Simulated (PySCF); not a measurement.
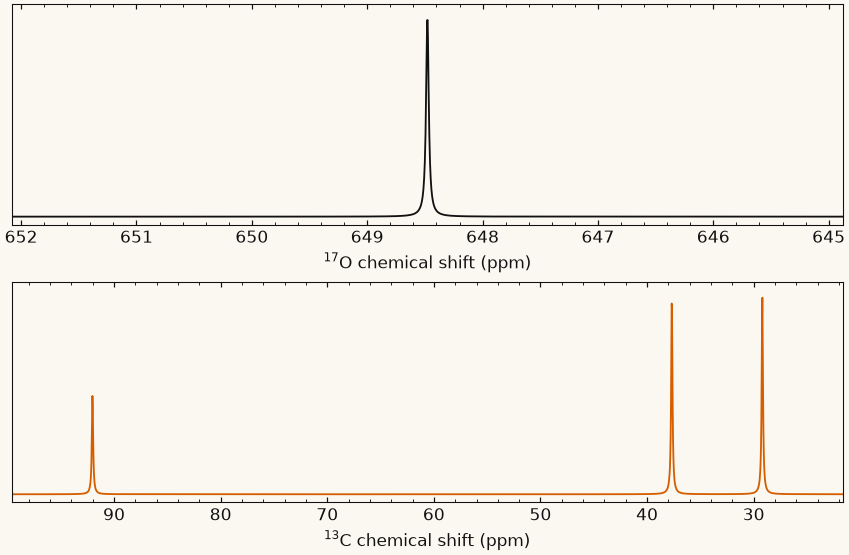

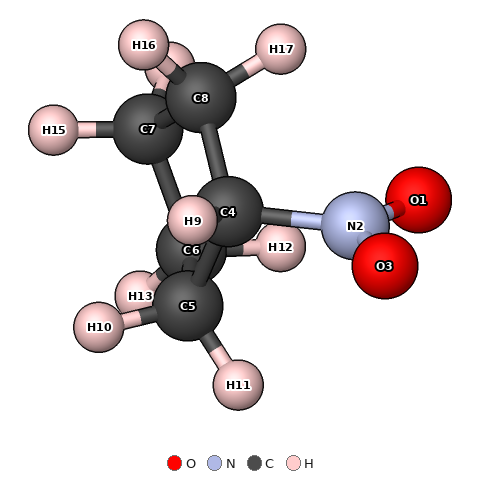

Spectrum and numbered structure of C₅H₉NO₂, SMILES O=[N+]([O-])C1CCCC1. GIAO shifts, PBE0/pcSseg-1 (IEF-PCM water) with PySCF 2.14.0, at a PBE0-D3(BJ)/def2-SVP geometry (no frequency check), against H₂O for ¹⁷O and TMS for ¹³C computed at the same level (¹⁷O: a single water molecule, while the usual scale starts at liquid water and gives values some tens of ppm lower). fully decoupled, line heights follow the number of nuclei, widths are arbitrary (no quadrupolar broadening); values of one conformer, averaged over nuclei that symmetry, rotation about single bonds, ring flips or inversion at nitrogen exchange, these motions taken as fast; other conformers aren't averaged in.

### Where does the ¹⁷O line lie?

At 648.5 ppm (O1 and O3).

### Which ¹³C nuclei are the least shielded, and which the most?

Least shielded: C4 at 92.0 ppm. Most shielded: C6 and C7 at 29.2 ppm.

Time and hardware: the PBE0/pcSseg-1 NMR shielding run behind this (17 atoms in its input) took 21 s of wall time on one thread of AMD EPYC 7B13, with a peak memory of 1.3 GiB. The host was shared with other jobs.
